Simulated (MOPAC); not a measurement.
# Property calculation of SiPNH5F

- system: SiPNH5F
- method: PM6-D3H4, closed shell, dispersion D3H4, COSMO solvent dmf (MOPAC 23.2.5)

The geometry comes from this level: GFN2-xTB.

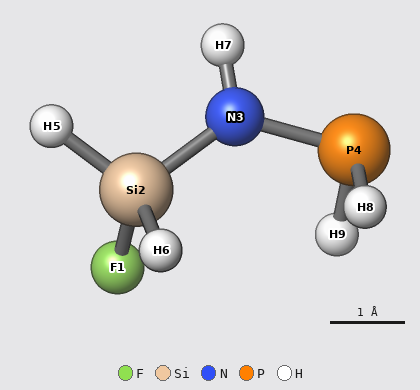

Fig. 1: The input geometry (ball-and-stick view, seen at a tilt; atoms are numbered from 1 in the order of the input). Bond lengths as drawn: F–Si 1.61 Å, H–N 1.01 Å, H–P 1.41 Å, H–Si 1.45 Å, N–P 1.71 Å and N–Si 1.73 Å.

Input file (mol.mop)
```
PULAY PL CHARGE=0 EPS=37.2 SHIFT=5 PI ITRY=70 1SCF BONDS DAMP=1.0 ENPART PM6-D3H4 THREADS=1 AUX(PRECISION=6)
FH5NPSi, PM6-D3H4

F     0.000000  0    0.000000  0    0.000000  0   0   0   0
Si    1.608198  1    0.000000  0    0.000000  0   1   0   0
N     1.727480  1  108.792170  1    0.000000  0   2   1   0
P     1.706773  1  128.736100  1  -63.368180  1   3   2   1
H     1.447603  1  107.216290  1  114.958500  1   2   1   3
H     1.452074  1  119.659430  1 -117.789520  1   2   5   1
H     1.006711  1  112.813370  1 -176.455460  1   3   4   2
H     1.406469  1   97.249750  1  135.893600  1   4   3   7
H     1.405180  1   90.644600  1  -98.003280  1   4   8   3
```

Command:
```bash
mopac mol.mop
```

Output
```
MOPAC v23.2.5
PM6-D3H4 CALCULATION RESULTS

 *  PM6-D3H4   - CORRECT DISPERSION AND HYDROGEN BOND TERMS USING THE D3H4 METHOD
 *
 *
 *
 *                 CHARGE ON SYSTEM = 0
 *
 *
 *
 *  EPS=37.2   - USE COSMO IMPLICIT SOLVATION MODEL
 *  PULAY      - PULAY'S METHOD TO BE USED IN SCF
 *  1SCF       - DO 1 SCF AND THEN STOP
 *  THREADS=1  - MULTI-THREADING NOT USED
 *  SHIFT      - A DAMPING FACTOR OF    5.00 DEFINED
 *  ITRY=      - DO A MAXIMUM OF    70 ITERATIONS FOR SCF
 *  DAMP=      - DAMP SCF OSCILLATIONS USING DAMP=  1.00
 *  AUX        - OUTPUT AUXILIARY INFORMATION
 *  ENPART     - ENERGY TO BE PARTITIONED INTO COMPONENTS
 *  BONDS      - FINAL BOND-ORDER MATRIX TO BE PRINTED
 *  PI         - BONDS MATRIX, SPLIT INTO SIGMA-PI-DELL COMPONENTS, TO BE PRINTED
 *  PL         - MONITOR CONVERGENCE IN DENSITY MATRIX
PULAY PL CHARGE=0 EPS=37.2 SHIFT=5 PI ITRY=70 1SCF BONDS DAMP=1.0 ENPART PM6-D3H4 THREADS=1 AUX(PRECISION=6)
 FH5NPSi, PM6-D3H4

  ATOM    CHEMICAL      BOND LENGTH      BOND ANGLE     TWIST ANGLE
 NUMBER    SYMBOL       (ANGSTROMS)      (DEGREES)       (DEGREES)
   (I)                     NA:I           NB:NA:I       NC:NB:NA:I       NA    NB    NC
     1       F          0.00000000       0.0000000       0.0000000        0     0     0
     2      Si          1.60819800  *    0.0000000       0.0000000        1     0     0
     3       N          1.72748000  *  108.7921700  *    0.0000000        2     1     0
     4       P          1.70677300  *  128.7361000  *  -63.3681800  *     3     2     1
     5       H          1.44760300  *  107.2162900  *  114.9585000  *     2     1     3
     6       H          1.45207400  *  119.6594300  * -117.7895200  *     2     5     1
     7       H          1.00671100  *  112.8133700  * -176.4554600  *     3     4     2
     8       H          1.40646900  *   97.2497500  *  135.8936000  *     4     3     7
     9       H          1.40518000  *   90.6446000  *  -98.0032800  *     4     8     3

          CARTESIAN COORDINATES

    NO.       ATOM           X           Y           Z

     1         F          0.0000      0.0000      0.0000
     2        Si          1.6082      0.0000      0.0000
     3         N          2.1647      1.6354      0.0000
     4         P          1.9437      2.8387     -1.1901
     5         H          2.0367     -0.5835      1.2536
     6         H          1.9575     -0.6490     -1.2512
     7         H          2.6453      1.9770      0.8159
     8         H          2.3076      2.0578     -2.3018
     9         H          0.5830      2.6038     -1.4505

           Empirical Formula: H5 N F Si P  =     9 atoms

      MOLECULAR POINT GROUP   :   C1

      RHF CALCULATION, NO. OF DOUBLY OCCUPIED LEVELS = 13

 ITERATION   1 PLS= 0.100E+01 0.000E+00 ENERGY     3292.819201 DELTAE 3192.8192015
 ITERATION   2 PLS= 0.109E+01 0.000E+00 ENERGY      -32.148197 DELTAE-3324.9673985
 ITERATION   3 PLS= 0.110E+00 0.000E+00 ENERGY      -94.329768 DELTAE  -62.1815712
 ITERATION   4 PLS= 0.601E-01 0.000E+00 ENERGY     -141.523509 DELTAE  -47.1937407
 ITERATION   5 PLS= 0.249E-01 0.000E+00 ENERGY     -119.116264 DELTAE   22.4072447
 ITERATION   6 PLS= 0.367E-03 0.000E+00 ENERGY     -119.961048 DELTAE   -0.8447840
 ITERATION   7 PLS= 0.987E-04 0.000E+00 ENERGY     -120.308718 DELTAE   -0.3476694
 ITERATION   8 PLS= 0.737E-05 0.000E+00 ENERGY     -120.335675 DELTAE   -0.0269572
 ITERATION   9 PLS= 0.191E-06 0.000E+00 ENERGY     -120.336183 DELTAE   -0.0005078
 ITERATION   1 PLS= 0.117E-07 0.000E+00 ENERGY     -124.862765 DELTAE -224.8627647
 ITERATION   2 PLS= 0.135E-01 0.000E+00 ENERGY     -125.299066 DELTAE   -0.4363014
 ITERATION   3 PLS= 0.363E-04 0.000E+00 ENERGY     -125.359399 DELTAE   -0.0603327
 ITERATION   4 PLS= 0.686E-05 0.000E+00 ENERGY     -125.374825 DELTAE   -0.0154266
 ITERATION   5 PLS= 0.154E-06 0.000E+00 ENERGY     -125.375221 DELTAE   -0.0003953

 -------------------------------------------------------------------------------
 PULAY PL CHARGE=0 EPS=37.2 SHIFT=5 PI ITRY=70 1SCF BONDS DAMP=1.0 ENPART PM6-D3H4 THREADS=1 AUX(PRECISION=6)
 FH5NPSi, PM6-D3H4

     1SCF WAS SPECIFIED, SO BFGS WAS NOT USED
     SCF FIELD WAS ACHIEVED

                              PM6-D3H4 CALCULATION

          FINAL HEAT OF FORMATION =       -125.37525 KCAL/MOL =    -524.57003 KJ/MOL
          VAN DER WAALS AREA      =        121.29 SQUARE ANGSTROMS

          DIELECTRIC ENERGY       =         -0.24409 EV
          COSMO AREA              =        121.29 SQUARE ANGSTROMS
          COSMO VOLUME            =        111.57 CUBIC ANGSTROMS

          IONIZATION POTENTIAL    =          9.921575 EV
          HOMO LUMO ENERGIES (EV) =         -9.922  0.283
          NO. OF FILLED LEVELS    =         13
          MOLECULAR WEIGHT        =         97.1039         POINT GROUP:  C1

          MOLECULAR DIMENSIONS (Angstroms)

            Atom       Atom       Distance
            H     8    H     5     4.43739
            H     7    H     6     3.41160
            F     1    H     7     2.13335

          SCF CALCULATIONS        =          2

          WALL-CLOCK TIME         =      0.023 SECONDS
          COMPUTATION TIME        =      0.010 SECONDS

  ATOM    CHEMICAL      BOND LENGTH      BOND ANGLE     TWIST ANGLE
 NUMBER    SYMBOL       (ANGSTROMS)      (DEGREES)       (DEGREES)
   (I)                     NA:I           NB:NA:I       NC:NB:NA:I       NA    NB    NC
     1       F          0.00000000       0.0000000       0.0000000        0     0     0
     2      Si          1.60819800  *    0.0000000       0.0000000        1     0     0
     3       N          1.72748000  *  108.7921700  *    0.0000000        2     1     0
     4       P          1.70677300  *  128.7361000  *  -63.3681800  *     3     2     1
     5       H          1.44760300  *  107.2162900  *  114.9585000  *     2     1     3
     6       H          1.45207400  *  119.6594300  * -117.7895200  *     2     5     1
     7       H          1.00671100  *  112.8133700  * -176.4554600  *     3     4     2
     8       H          1.40646900  *   97.2497500  *  135.8936000  *     4     3     7
     9       H          1.40518000  *   90.6446000  *  -98.0032800  *     4     8     3

                             CARTESIAN COORDINATES

   1    F        0.000000000     0.000000000     0.000000000
   2   Si        1.608198000     0.000000000     0.000000000
   3    N        2.164682057     1.635393728     0.000000000
   4    P        1.943748962     2.838694642    -1.190096446
   5    H        2.036659011    -0.583464193     1.253612836
   6    H        1.957457810    -0.648959930    -1.251154465
   7    H        2.645324130     1.976982678     0.815945601
   8    H        2.307639054     2.057758016    -2.301796512
   9    H        0.583032881     2.603776158    -1.450472878

           Empirical Formula: H5 N F Si P  =     9 atoms

      MOLECULAR POINT GROUP   :   C1

                  EIGENVALUES
 -40.09596 -31.14809 -21.46015 -18.47334 -15.82949 -15.68782 -15.37240 -14.96100
 -14.52633 -13.21572 -11.32880 -10.11437  -9.92157   0.28307   0.47593   1.12553
   1.39585   1.58980   2.14224   3.21744   4.35823   4.80922   4.88059   5.07309
   5.38266   6.78158 131.67602 132.12295 132.35744 132.36737 132.91955

              NET ATOMIC CHARGES AND DIPOLE CONTRIBUTIONS

  ATOM NO.   TYPE          CHARGE      No. of ELECS.   s-Pop       p-Pop       d-Pop
    1          F          -0.375745        7.3757     1.93307     5.44267
    2         Si           0.466946        3.5331     1.09920     1.35908     1.07477
    3          N          -0.631662        5.6317     1.49410     4.13756
    4          P           0.212985        4.7870     1.60918     3.15396     0.02388
    5          H           0.001062        0.9989     0.99894
    6          H           0.007994        0.9920     0.99201
    7          H           0.285003        0.7150     0.71500
    8          H           0.017161        0.9828     0.98284
    9          H           0.016257        0.9837     0.98374
 DIPOLE           X         Y         Z       TOTAL
 POINT-CHG.     2.970     0.994    -0.445     3.164
 HYBRID        -1.367    -0.946     0.032     1.663
 SUM            1.603     0.047    -0.413     1.656

          ATOMIC ORBITAL ELECTRON POPULATIONS

     Atom    s        px        py        pz      x^2-y^2     xz        z^2       yz        xy
    1  F   1.93307   1.65927   1.89053   1.89287
    2 Si   1.09920   0.28379   0.38472   0.69057   0.26135   0.16004   0.20598   0.24900   0.19841
    3  N   1.49410   1.57489   1.28286   1.27981
    4  P   1.60918   1.06595   1.21264   0.87537   0.00517   0.00312   0.00532   0.00779   0.00248
    5  H   0.99894
    6  H   0.99201
    7  H   0.71500
    8  H   0.98284
    9  H   0.98374

          SIGMA-PI BOND-ORDER MATRIX

                 S-SIGMA    P-SIGMA      P-PI     S-SIGMA    P-SIGMA      P-PI
                  F  1       F  1       F  1      Si  2      Si  2      Si  2
------------------------------------------------------------------------------
 S-SIGMA  F  1   0.085159
 P-SIGMA  F  1   0.000000   0.260274
   P-PI   F  1   0.000000   0.000000   0.124046
 S-SIGMA Si  2   0.009430   0.093936   0.000437   0.946652
 P-SIGMA Si  2   0.073412   0.140826   0.001601   0.000000   1.405651
   P-PI  Si  2   0.000019   0.001824   0.117371   0.000000   0.000000   0.380916
 D-SIGMA Si  2   0.000000   0.000000   0.000000   0.000000   0.000000   0.000000
   D-PI  Si  2   0.000000   0.000000   0.000000   0.000000   0.000000   0.000000
  D-DELL Si  2   0.000000   0.000000   0.000000   0.000000   0.000000   0.000000
 S-SIGMA  N  3   0.000023   0.002832   0.000212   0.044331   0.191244   0.000916
 P-SIGMA  N  3   0.000901   0.004684   0.000051   0.130633   0.150254   0.002762
   P-PI   N  3   0.000940   0.000335   0.002373   0.002032   0.003046   0.227531
 S-SIGMA  P  4   0.000002   0.000104   0.000006   0.001481   0.005365   0.000107
 P-SIGMA  P  4   0.000030   0.000023   0.000277   0.001017   0.000294   0.009798
   P-PI   P  4   0.000027   0.000322   0.000207   0.000080   0.002801   0.001352
 D-SIGMA  P  4   0.000000   0.000000   0.000000   0.000000   0.000000   0.000000
   D-PI   P  4   0.000000   0.000000   0.000000   0.000000   0.000000   0.000000
  D-DELL  P  4   0.000000   0.000000   0.000000   0.000000   0.000000   0.000000
 S-SIGMA  H  5   0.000102   0.007458   0.000554   0.330579   0.417713   0.003494
 S-SIGMA  H  6   0.000203   0.007422   0.000608   0.332569   0.417379   0.004799
 S-SIGMA  H  7   0.000064   0.000439   0.000153   0.000085   0.000723   0.008405
 S-SIGMA  H  8   0.000004   0.000067   0.000143   0.000006   0.000365   0.001395
 S-SIGMA  H  9   0.000002   0.000000   0.000055   0.000038   0.000628   0.001144

                 D-SIGMA      D-PI      D-DELL    S-SIGMA    P-SIGMA      P-PI
                 Si  2      Si  2      Si  2       N  3       N  3       N  3
------------------------------------------------------------------------------
 D-SIGMA Si  2   0.000000
   D-PI  Si  2   0.000000   0.000000
  D-DELL Si  2   0.000000   0.000000   0.000000
 S-SIGMA  N  3   0.000000   0.000000   0.000000   0.660037
 P-SIGMA  N  3   0.000000   0.000000   0.000000   0.000000   1.645656
   P-PI   N  3   0.000000   0.000000   0.000000   0.000000   0.000000   0.282820
 S-SIGMA  P  4   0.000000   0.000000   0.000000   0.011668   0.090469   0.000043
 P-SIGMA  P  4   0.000000   0.000000   0.000000   0.187622   0.589177   0.001012
   P-PI   P  4   0.000000   0.000000   0.000000   0.000004   0.000417   0.030766
 D-SIGMA  P  4   0.000000   0.000000   0.000000   0.000000   0.000000   0.000000
   D-PI   P  4   0.000000   0.000000   0.000000   0.000000   0.000000   0.000000
  D-DELL  P  4   0.000000   0.000000   0.000000   0.000000   0.000000   0.000000
 S-SIGMA  H  5   0.000000   0.000000   0.000000   0.004513   0.003189   0.001222
 S-SIGMA  H  6   0.000000   0.000000   0.000000   0.003614   0.004420   0.000743
 S-SIGMA  H  7   0.000000   0.000000   0.000000   0.210920   0.658861   0.001510
 S-SIGMA  H  8   0.000000   0.000000   0.000000   0.001125   0.004674   0.005647
 S-SIGMA  H  9   0.000000   0.000000   0.000000   0.001015   0.005164   0.005620

                 S-SIGMA    P-SIGMA      P-PI     D-SIGMA      D-PI      D-DELL
                  P  4       P  4       P  4       P  4       P  4       P  4
------------------------------------------------------------------------------
 S-SIGMA  P  4   0.384088
 P-SIGMA  P  4   0.000000   2.461618
   P-PI   P  4   0.000000   0.000000   0.046339
 D-SIGMA  P  4   0.000000   0.000000   0.000000   0.000000
   D-PI   P  4   0.000000   0.000000   0.000000   0.000000   0.000000
  D-DELL  P  4   0.000000   0.000000   0.000000   0.000000   0.000000   0.000000
 S-SIGMA  H  5   0.000346   0.004952   0.000027   0.000000   0.000000   0.000000
 S-SIGMA  H  6   0.000006   0.000418   0.001325   0.000000   0.000000   0.000000
 S-SIGMA  H  7   0.000061   0.000452   0.000013   0.000000   0.000000   0.000000
 S-SIGMA  H  8   0.136902   0.834054   0.004503   0.000000   0.000000   0.000000
 S-SIGMA  H  9   0.137530   0.832494   0.004494   0.000000   0.000000   0.000000

                 S-SIGMA    S-SIGMA    S-SIGMA    S-SIGMA    S-SIGMA
                  H  5       H  6       H  7       H  8       H  9
------------------------------------------------------------------
 S-SIGMA  H  5   0.787870
 S-SIGMA  H  6   0.012601   0.789240
 S-SIGMA  H  7   0.000882   0.003129   0.892804
 S-SIGMA  H  8   0.000071   0.000006   0.003777   0.992957
 S-SIGMA  H  9   0.000168   0.000001   0.003332   0.000222   0.991908

          BONDING CONTRIBUTION OF EACH M.O.

  0.3005  1.4794  1.6579  1.5327  0.9627  0.5635  0.9892  1.7048  1.6557  1.7302
  2.0045  1.1954  0.6989 -0.3046 -0.3598 -0.4407 -1.4205 -0.4412 -0.9654 -1.5825
 -2.0057 -1.6517 -1.8527 -1.7071 -1.8468 -1.8127 -0.0017 -0.0203 -0.0141 -0.0135
 -0.0344

            (VALENCIES)   BOND ORDERS

     1  F     (1.066)     2 Si 1.035     3  N 0.012

     2 Si     (4.367)     3  N 1.298     1  F 1.035     6  H 0.965     5  H 0.964     4  P 0.062     7  H 0.032

     3  N     (3.157)     2 Si 1.298     4  P 0.935     7  H 0.871     1  F 0.012     9  H 0.012     8  H 0.011

     4  P     (2.967)     8  H 0.979     9  H 0.978     3  N 0.935     2 Si 0.062

     5  H     (1.000)     2 Si 0.964     6  H 0.013

     6  H     (1.000)     2 Si 0.965     5  H 0.013

     7  H     (0.919)     3  N 0.871     2 Si 0.032

     8  H     (1.000)     4  P 0.979     3  N 0.011

     9  H     (1.000)     4  P 0.978     3  N 0.012

            For more detail of energy partitioning, add keyword 'LARGE'

                    Total contribution from hydrogen bonds:         0.000 disp.:   -0.639 Tot:    -0.639 kcal/mol

***  SUMMARY OF ENERGY PARTITION  ***
 ---------------------------------------
     ONE-CENTER TERMS

 ELECTRON-NUCLEAR  (ONE-ELECTRON)        -1442.2474 EV
 ELECTRON-ELECTRON (TWO-ELECTRON)          601.9785 EV

 TOTAL OF ONE-CENTER TERMS                -840.2690 EV
 ---------------------------------------
     TWO-CENTER TERMS

 RESONANCE ENERGY                         -104.9314 EV
 EXCHANGE ENERGY                           -35.9860 EV

 EXCHANGE + RESONANCE ENERGY:             -140.9174 EV

 ELECTRON-ELECTRON REPULSION              1359.7402 EV
 ELECTRON-NUCLEAR ATTRACTION             -2767.9839 EV
 NUCLEAR-NUCLEAR REPULSION                1451.8174 EV

 TOTAL ELECTROSTATIC INTERACTION            43.5738 EV

 GRAND TOTAL OF TWO-CENTER TERMS           -97.3437 EV
 ---------------------------------------
 ETOT (EONE + ETWO)                       -937.6127 EV

 *                    *
 * JOB ENDED NORMALLY *
 *                    *

 TOTAL JOB TIME:             0.04 SECONDS

 == MOPAC DONE ==
```

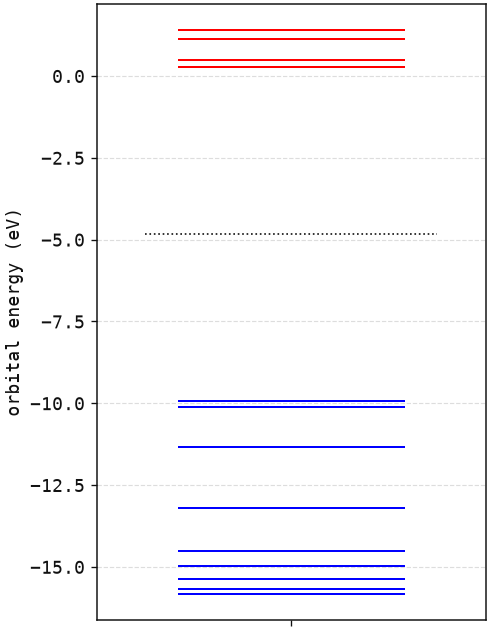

Fig. 2: Orbital energies near the frontier; the dotted line parts filled from empty levels, and levels within 0.02 eV of each other stand side by side. Highest filled −9.92 eV, lowest empty 0.28 eV, 10.20 eV apart.

Key numbers

- outcome: converged
- heat of formation: −125.38 kcal/mol
- basis functions: 31
- HOMO: −9.92 eV
- LUMO: 0.28 eV
- dipole moment: 1.66 D
- hardware: 1 thread of AMD EPYC (Zen 5), 64 GiB of memory available, shared host
- peak memory: 0.12 GiB

Notes

Settings chosen away from the usual ones: converger; damp; itry; shift. MOPAC's energies along a path are heats of formation.
